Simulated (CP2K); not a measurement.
# Inner-shell spectrum of cyanopyrazine, part 2 of 3

Where do the core excitations of cyanopyrazine lie (C K edge), and which settings decide that?

CP2K 2026.2; core excitations of cyanopyrazine by linear-response TDDFT with core-valence separation.

So far. Step 2 (Geometry): The optimisation converged. Bond lengths (Å): N1–C2 1.166, C2–C3 1.440, C3–C4 1.408, C3–N8 1.350, C4–N5 1.340, N5–C6 1.343, C6–C7 1.401, C7–N8 1.338, C–H 1.092.

### Step 4. GW2X correction, C K edge

Level of this step: core excitations by linear-response TDDFT with core-valence separation, all-electron GAPW, PBEh(45%), GW2X correction of the core level (CP2K).

Changed: GW2X switched on. The orbitals of the earlier run with this functional and basis are copied in, so most of the SCF is skipped.

Input file run.inp:

```
&GLOBAL
  PROJECT mol
  RUN_TYPE ENERGY
  PRINT_LEVEL LOW
  PREFERRED_DIAG_LIBRARY SCALAPACK
&END GLOBAL
&FORCE_EVAL
  &DFT
    BASIS_SET_FILE_NAME EMSL_BASIS_SETS
    POTENTIAL_FILE_NAME POTENTIAL
    AUTO_BASIS RI_XAS MEDIUM
    CHARGE 0
    &MGRID
      CUTOFF 300
      REL_CUTOFF 50
      NGRIDS 5
    &END MGRID
    &QS
      METHOD GAPW
    &END QS
    &POISSON
      PERIODIC NONE
      PSOLVER WAVELET
    &END POISSON
    &SCF
      SCF_GUESS RESTART
      EPS_SCF 1.0E-07
      MAX_SCF 60
    &END SCF
    &XC
      &XC_FUNCTIONAL
        &HYB_GGA_XC_PBEH
          _BETA 0.45
        &END HYB_GGA_XC_PBEH
      &END XC_FUNCTIONAL
      &HF
        FRACTION 0.45
        &MEMORY
          MAX_MEMORY 4800
        &END MEMORY
      &END HF
    &END XC
    &XAS_TDP
      &DONOR_STATES
        DEFINE_EXCITED BY_INDEX
        ATOM_LIST 2 3 4 6 7
        STATE_TYPES 1s 1s 1s 1s 1s
        N_SEARCH 8
        LOCALIZE
      &END DONOR_STATES
      TAMM_DANCOFF T
      N_EXCITED 30
      GRID C 150 200
      &KERNEL
        RI_REGION 3
        &XC_FUNCTIONAL
          &HYB_GGA_XC_PBEH
            _BETA 0.45
          &END HYB_GGA_XC_PBEH
        &END XC_FUNCTIONAL
        &EXACT_EXCHANGE
          FRACTION 0.45
        &END EXACT_EXCHANGE
      &END KERNEL
      &GW2X
      &END GW2X
    &END XAS_TDP
    &LOCALIZE
    &END LOCALIZE
  &END DFT
  &SUBSYS
    &CELL
      ABC 15 15 15
      PERIODIC NONE
    &END CELL
    &TOPOLOGY
      &CENTER_COORDINATES
      &END CENTER_COORDINATES
    &END TOPOLOGY
    &COORD
      N     3.512104   -0.517033   -0.070904
      C     2.353771   -0.383720   -0.043623
      C     0.929570   -0.172251   -0.015526
      C     0.409762    1.133071    0.071512
      N    -0.909991    1.365786    0.094555
      C    -1.701423    0.282920    0.031734
      C    -1.181663   -1.015389   -0.054649
      N     0.133143   -1.260411   -0.078668
      H     1.074336    1.997964    0.120526
      H    -2.779592    0.454267    0.049829
      H    -1.840018   -1.885202   -0.104786
    &END COORD
    &KIND N
      BASIS_SET aug-cc-pVDZ
      POTENTIAL ALL
    &END KIND
    &KIND C
      BASIS_SET aug-cc-pVDZ
      POTENTIAL ALL
    &END KIND
    &KIND H
      BASIS_SET aug-cc-pVDZ
      POTENTIAL ALL
    &END KIND
  &END SUBSYS
&END FORCE_EVAL
```

On the command line:

```
$ OMP_NUM_THREADS=2 cp2k.psmp -i run.inp -o run.out
```

Numbers of over 12 decimals in the logs are rounded to 6 here.

Output:

```text
 [... SCF ...]
 Total energy:                                              -356.196810
 [...]
  # Start of calculations for donor state of type 1s for atom   4 of kind C
    The following localized MO(s) have been associated with the donor state(s)
    based on the overlap with the components of a minimal STO basis:
                                             Spin   MO index     overlap(sum)
                                                1          5          0.98899
    The next best overlap for spin 1 is 0.00000 for MO with index    1
    Mulliken population analysis retricted to the associated MO(s) yields:
                                                  Spin  MO index     charge
                                                     1         5      0.989
    - GW2X correction for donor MO with spin  1 and MO index    5:
                             iteration                convergence (eV)
                                     1                       11.202945
                                     2                        2.238017
                                     3                        0.033583
                                     4                        0.000007
      Final GW2X shift for this donor MO (eV):   5.627540
    Calculations done:
    First singlet XAS excitation energy (eV):                287.219710
    Ionization potentials for XPS (GW2X):                    293.985596
  # Start of calculations for donor state of type 1s for atom   6 of kind C
    The following localized MO(s) have been associated with the donor state(s)
    based on the overlap with the components of a minimal STO basis:
                                             Spin   MO index     overlap(sum)
                                                1          6          0.99134
    The next best overlap for spin 1 is 0.00000 for MO with index    1
    Mulliken population analysis retricted to the associated MO(s) yields:
                                                  Spin  MO index     charge
                                                     1         6      0.991
    - GW2X correction for donor MO with spin  1 and MO index    6:
                             iteration                convergence (eV)
[...]
Final GW2X shift for this donor MO (eV):   5.663532
    Calculations done:
    First singlet XAS excitation energy (eV):                287.000136
    Ionization potentials for XPS (GW2X):                    293.893749
  # Computing the RI 3-center Exchange integrals for batch    2(/   3) of 1 atoms of kind: C
  # Start of calculations for donor state of type 1s for atom   7 of kind C
    The following localized MO(s) have been associated with the donor state(s)
    based on the overlap with the components of a minimal STO basis:
                                             Spin   MO index     overlap(sum)
[...]
The next best overlap for spin 1 is 0.00000 for MO with index    1
    Mulliken population analysis retricted to the associated MO(s) yields:
                                                  Spin  MO index     charge
[...]
- GW2X correction for donor MO with spin  1 and MO index    7:
                             iteration                convergence (eV)
[...]
Final GW2X shift for this donor MO (eV):   5.716204
    Calculations done:
    First singlet XAS excitation energy (eV):                287.305988
    Ionization potentials for XPS (GW2X):                    293.884260
  # Computing the RI 3-center Exchange integrals for batch    3(/   3) of 2 atoms of kind: C
  # Start of calculations for donor state of type 1s for atom   2 of kind C
    The following localized MO(s) have been associated with the donor state(s)
    based on the overlap with the components of a minimal STO basis:
                                             Spin   MO index     overlap(sum)
[...]
The next best overlap for spin 1 is 0.00000 for MO with index    1
    Mulliken population analysis retricted to the associated MO(s) yields:
                                                  Spin  MO index     charge
[...]
- GW2X correction for donor MO with spin  1 and MO index    8:
                             iteration                convergence (eV)
[...]
Final GW2X shift for this donor MO (eV):   6.464818
    Calculations done:
    First singlet XAS excitation energy (eV):                288.237386
    Ionization potentials for XPS (GW2X):                    294.139209
  # Start of calculations for donor state of type 1s for atom   3 of kind C
    The following localized MO(s) have been associated with the donor state(s)
    based on the overlap with the components of a minimal STO basis:
                                             Spin   MO index     overlap(sum)
                                                1          4          0.98915
    The next best overlap for spin 1 is 0.00000 for MO with index    1
    Mulliken population analysis retricted to the associated MO(s) yields:
                                                  Spin  MO index     charge
                                                     1         4      0.989
    - GW2X correction for donor MO with spin  1 and MO index    4:
                             iteration                convergence (eV)
[...]
3                        0.032452
                                     4                        0.000006
      Final GW2X shift for this donor MO (eV):   5.378157
    Calculations done:
    First singlet XAS excitation energy (eV):                287.550356
    Ionization potentials for XPS (GW2X):                    294.330380
  !===========================================================================!
  !     End of TDDFPT driven X-rays absorption spectroscopy calculations      !
  !===========================================================================!
 ENERGY| Total FORCE_EVAL ( QS ) energy [hartree]           -354.430610
```

Wall time 58 s (2 threads of Arm Neoverse V1, shared host); peak memory 3 GiB; 1.7 min of CPU time.

The closing ENERGY line (-354.431 Ha) differs from the SCF total energy (-356.197 Ha); it is printed after the GW2X step and isn't used here.

Against PBEh(45%) in aug-cc-pVDZ, the leading lines move by +6.47 eV (C2, to 288.24), +5.38 eV (C3, to 287.55), +5.63 eV (C4, to 287.22), +5.66 eV (C6, to 287.00) and +5.72 eV (C7, to 287.31).

```
atom  GW2X shift (eV)  core ionisation energy (eV)  leading line (eV)  term value (eV)
  C2             6.46                       294.14             288.24             5.90
  C3             5.38                       294.33             287.55             6.78
  C4             5.63                       293.99             287.22             6.77
  C6             5.66                       293.89             287.00             6.89
  C7             5.72                       293.88             287.31             6.57
```

### Step 5. Another functional, C K edge

Changed: functional from PBEh(45%) to PBE.

Input file run.inp:

```
&GLOBAL
  PROJECT mol
  RUN_TYPE ENERGY
  PRINT_LEVEL LOW
  PREFERRED_DIAG_LIBRARY SCALAPACK
&END GLOBAL
&FORCE_EVAL
  &DFT
    BASIS_SET_FILE_NAME EMSL_BASIS_SETS
    POTENTIAL_FILE_NAME POTENTIAL
    AUTO_BASIS RI_XAS MEDIUM
    CHARGE 0
    &MGRID
      CUTOFF 300
      REL_CUTOFF 50
      NGRIDS 5
    &END MGRID
    &QS
      METHOD GAPW
    &END QS
    &POISSON
      PERIODIC NONE
      PSOLVER WAVELET
    &END POISSON
    &SCF
      SCF_GUESS ATOMIC
      EPS_SCF 1.0E-07
      MAX_SCF 60
    &END SCF
    &XC
      &XC_FUNCTIONAL
        &PBE
        &END PBE
      &END XC_FUNCTIONAL
    &END XC
    &XAS_TDP
      &DONOR_STATES
        DEFINE_EXCITED BY_INDEX
        ATOM_LIST 2 3 4 6 7
        STATE_TYPES 1s 1s 1s 1s 1s
        N_SEARCH 8
        LOCALIZE
      &END DONOR_STATES
      TAMM_DANCOFF T
      N_EXCITED 30
      GRID C 150 200
      &KERNEL
        RI_REGION 3
        &XC_FUNCTIONAL
          &PBE
          &END PBE
        &END XC_FUNCTIONAL
      &END KERNEL
    &END XAS_TDP
    &LOCALIZE
    &END LOCALIZE
  &END DFT
  &SUBSYS
    &CELL
      ABC 15 15 15
      PERIODIC NONE
    &END CELL
    &TOPOLOGY
      &CENTER_COORDINATES
      &END CENTER_COORDINATES
    &END TOPOLOGY
    &COORD
      N     3.512104   -0.517033   -0.070904
      C     2.353771   -0.383720   -0.043623
      C     0.929570   -0.172251   -0.015526
      C     0.409762    1.133071    0.071512
      N    -0.909991    1.365786    0.094555
      C    -1.701423    0.282920    0.031734
      C    -1.181663   -1.015389   -0.054649
      N     0.133143   -1.260411   -0.078668
      H     1.074336    1.997964    0.120526
      H    -2.779592    0.454267    0.049829
      H    -1.840018   -1.885202   -0.104786
    &END COORD
    &KIND N
      BASIS_SET aug-cc-pVDZ
      POTENTIAL ALL
    &END KIND
    &KIND C
      BASIS_SET aug-cc-pVDZ
      POTENTIAL ALL
    &END KIND
    &KIND H
      BASIS_SET aug-cc-pVDZ
      POTENTIAL ALL
    &END KIND
  &END SUBSYS
&END FORCE_EVAL
```

Output:

```text
 [... SCF ...]
 Total energy:                                              -356.181823
 [...]
  # Start of calculations for donor state of type 1s for atom   4 of kind C
    The following localized MO(s) have been associated with the donor state(s)
    based on the overlap with the components of a minimal STO basis:
                                             Spin   MO index     overlap(sum)
                                                1          5          0.98408
[...]
Mulliken population analysis retricted to the associated MO(s) yields:
                                                  Spin  MO index     charge
                                                     1         4      0.983
    Calculations done:
    First singlet XAS excitation energy (eV):                257.942100
  !===========================================================================!
  !     End of TDDFPT driven X-rays absorption spectroscopy calculations      !
  !===========================================================================!
 ENERGY| Total FORCE_EVAL ( QS ) energy [hartree]           -356.181823
```

Wall time 2.1 min (2 threads); peak memory 1.7 GiB.

Against PBEh(45%) in aug-cc-pVDZ, the leading lines move by -13.47 eV (C3, to 268.70), -12.77 eV (C4, to 268.82), -13.35 eV (C6, to 267.99) and -12.97 eV (C7, to 268.62); the strength of C3's goes from 0.0446 to 0.0106, so the two may not be the same state. For C2 the rule picks another line of the list in the two runs, so no shift is given. The next line of C3 over the strength cut lies 0.59 eV higher, against 1.98.

### Step 6. Another basis, C K edge

Changed: basis from aug-cc-pVDZ to 6-311G**.

Input file run.inp:

```
&GLOBAL
  PROJECT mol
  RUN_TYPE ENERGY
  PRINT_LEVEL LOW
  PREFERRED_DIAG_LIBRARY SCALAPACK
&END GLOBAL
&FORCE_EVAL
  &DFT
    BASIS_SET_FILE_NAME EMSL_BASIS_SETS
    POTENTIAL_FILE_NAME POTENTIAL
    AUTO_BASIS RI_XAS MEDIUM
    CHARGE 0
    &MGRID
      CUTOFF 300
      REL_CUTOFF 50
      NGRIDS 5
    &END MGRID
    &QS
      METHOD GAPW
    &END QS
    &POISSON
      PERIODIC NONE
      PSOLVER WAVELET
    &END POISSON
    &SCF
      SCF_GUESS ATOMIC
      EPS_SCF 1.0E-07
      MAX_SCF 60
    &END SCF
    &XC
      &XC_FUNCTIONAL
        &HYB_GGA_XC_PBEH
          _BETA 0.45
        &END HYB_GGA_XC_PBEH
      &END XC_FUNCTIONAL
      &HF
        FRACTION 0.45
        &MEMORY
          MAX_MEMORY 4800
        &END MEMORY
      &END HF
    &END XC
    &XAS_TDP
      &DONOR_STATES
        DEFINE_EXCITED BY_INDEX
        ATOM_LIST 2 3 4 6 7
        STATE_TYPES 1s 1s 1s 1s 1s
        N_SEARCH 8
        LOCALIZE
      &END DONOR_STATES
      TAMM_DANCOFF T
      N_EXCITED 30
      GRID C 150 200
      &KERNEL
        RI_REGION 3
        &XC_FUNCTIONAL
          &HYB_GGA_XC_PBEH
            _BETA 0.45
          &END HYB_GGA_XC_PBEH
        &END XC_FUNCTIONAL
        &EXACT_EXCHANGE
          FRACTION 0.45
        &END EXACT_EXCHANGE
      &END KERNEL
    &END XAS_TDP
    &LOCALIZE
    &END LOCALIZE
  &END DFT
  &SUBSYS
    &CELL
      ABC 15 15 15
      PERIODIC NONE
    &END CELL
    &TOPOLOGY
      &CENTER_COORDINATES
      &END CENTER_COORDINATES
    &END TOPOLOGY
    &COORD
      N     3.512104   -0.517033   -0.070904
      C     2.353771   -0.383720   -0.043623
      C     0.929570   -0.172251   -0.015526
      C     0.409762    1.133071    0.071512
      N    -0.909991    1.365786    0.094555
      C    -1.701423    0.282920    0.031734
      C    -1.181663   -1.015389   -0.054649
      N     0.133143   -1.260411   -0.078668
      H     1.074336    1.997964    0.120526
      H    -2.779592    0.454267    0.049829
      H    -1.840018   -1.885202   -0.104786
    &END COORD
    &KIND N
      BASIS_SET 6-311G**
      POTENTIAL ALL
    &END KIND
    &KIND C
      BASIS_SET 6-311G**
      POTENTIAL ALL
    &END KIND
    &KIND H
      BASIS_SET 6-311G**
      POTENTIAL ALL
    &END KIND
  &END SUBSYS
&END FORCE_EVAL
```

Output:

```text
 [... SCF ...]
 Total energy:                                              -356.224490
 [...]
  # Start of calculations for donor state of type 1s for atom   4 of kind C
    The following localized MO(s) have been associated with the donor state(s)
    based on the overlap with the components of a minimal STO basis:
                                             Spin   MO index     overlap(sum)
                                                1          5          0.99997
[...]
Mulliken population analysis retricted to the associated MO(s) yields:
                                                  Spin  MO index     charge
                                                     1         4      1.000
    Calculations done:
    First singlet XAS excitation energy (eV):                281.939455
  !===========================================================================!
  !     End of TDDFPT driven X-rays absorption spectroscopy calculations      !
  !===========================================================================!
 ENERGY| Total FORCE_EVAL ( QS ) energy [hartree]           -356.224490
```

The job ended after 92 s (2 threads; peak memory 1.9 GiB; 2.5 min of CPU time).

Against PBEh(45%) in aug-cc-pVDZ, the leading lines move by -0.30 eV (C2, to 281.47), -0.23 eV (C3, to 281.94), -0.27 eV (C4, to 281.32), -0.26 eV (C6, to 281.08) and -0.25 eV (C7, to 281.34).

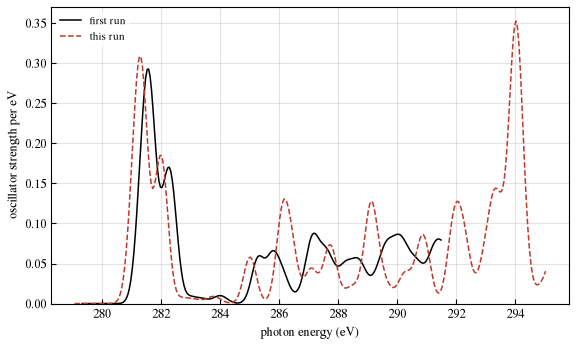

This run beside the first.

### Step 7. Full TDDFT, C K edge

Changed: the Tamm–Dancoff approximation dropped. The orbitals of the earlier run with this functional and basis are copied in, so most of the SCF is skipped.

Input file run.inp:

```
&GLOBAL
  PROJECT mol
  RUN_TYPE ENERGY
  PRINT_LEVEL LOW
  PREFERRED_DIAG_LIBRARY SCALAPACK
&END GLOBAL
&FORCE_EVAL
  &DFT
    BASIS_SET_FILE_NAME EMSL_BASIS_SETS
    POTENTIAL_FILE_NAME POTENTIAL
    AUTO_BASIS RI_XAS MEDIUM
    CHARGE 0
    &MGRID
      CUTOFF 300
      REL_CUTOFF 50
      NGRIDS 5
    &END MGRID
    &QS
      METHOD GAPW
    &END QS
    &POISSON
      PERIODIC NONE
      PSOLVER WAVELET
    &END POISSON
    &SCF
      SCF_GUESS RESTART
      EPS_SCF 1.0E-07
      MAX_SCF 60
    &END SCF
    &XC
      &XC_FUNCTIONAL
        &HYB_GGA_XC_PBEH
          _BETA 0.45
        &END HYB_GGA_XC_PBEH
      &END XC_FUNCTIONAL
      &HF
        FRACTION 0.45
        &MEMORY
          MAX_MEMORY 4800
        &END MEMORY
      &END HF
    &END XC
    &XAS_TDP
      &DONOR_STATES
        DEFINE_EXCITED BY_INDEX
        ATOM_LIST 2 3 4 6 7
        STATE_TYPES 1s 1s 1s 1s 1s
        N_SEARCH 8
        LOCALIZE
      &END DONOR_STATES
      TAMM_DANCOFF F
      N_EXCITED 30
      GRID C 150 200
      &KERNEL
        RI_REGION 3
        &XC_FUNCTIONAL
          &HYB_GGA_XC_PBEH
            _BETA 0.45
          &END HYB_GGA_XC_PBEH
        &END XC_FUNCTIONAL
        &EXACT_EXCHANGE
          FRACTION 0.45
        &END EXACT_EXCHANGE
      &END KERNEL
    &END XAS_TDP
    &LOCALIZE
    &END LOCALIZE
  &END DFT
  &SUBSYS
    &CELL
      ABC 15 15 15
      PERIODIC NONE
    &END CELL
    &TOPOLOGY
      &CENTER_COORDINATES
      &END CENTER_COORDINATES
    &END TOPOLOGY
    &COORD
      N     3.512104   -0.517033   -0.070904
      C     2.353771   -0.383720   -0.043623
      C     0.929570   -0.172251   -0.015526
      C     0.409762    1.133071    0.071512
      N    -0.909991    1.365786    0.094555
      C    -1.701423    0.282920    0.031734
      C    -1.181663   -1.015389   -0.054649
      N     0.133143   -1.260411   -0.078668
      H     1.074336    1.997964    0.120526
      H    -2.779592    0.454267    0.049829
      H    -1.840018   -1.885202   -0.104786
    &END COORD
    &KIND N
      BASIS_SET aug-cc-pVDZ
      POTENTIAL ALL
    &END KIND
    &KIND C
      BASIS_SET aug-cc-pVDZ
      POTENTIAL ALL
    &END KIND
    &KIND H
      BASIS_SET aug-cc-pVDZ
      POTENTIAL ALL
    &END KIND
  &END SUBSYS
&END FORCE_EVAL
```

Output:

```text
 [... SCF ...]
 Total energy:                                              -356.196810
 [...]
  # Start of calculations for donor state of type 1s for atom   4 of kind C
    The following localized MO(s) have been associated with the donor state(s)
    based on the overlap with the components of a minimal STO basis:
                                             Spin   MO index     overlap(sum)
                                                1          5          0.98899
[...]
Mulliken population analysis retricted to the associated MO(s) yields:
                                                  Spin  MO index     charge
                                                     1         4      0.989
    Calculations done:
    First singlet XAS excitation energy (eV):                282.171432
  !===========================================================================!
  !     End of TDDFPT driven X-rays absorption spectroscopy calculations      !
  !===========================================================================!
 ENERGY| Total FORCE_EVAL ( QS ) energy [hartree]           -356.196810
```

It took 50 s on 2 threads; peak memory 2.8 GiB.

Against PBEh(45%) in aug-cc-pVDZ, the leading lines stay where they were.

[end of part 2 of 3]

[Banner, clock and machine lines of the logs are left out without a mark of their own.]

[Logs are printed without paths, hosts, clocks, repeated set-up lines and the standing remarks that a program may print on its own settings, such as how far it seeks lower states.]

[Hosts, paths, dates, database ids (printed as entryN), source tags and the programs' standing remarks are cut or masked in the printed files.]
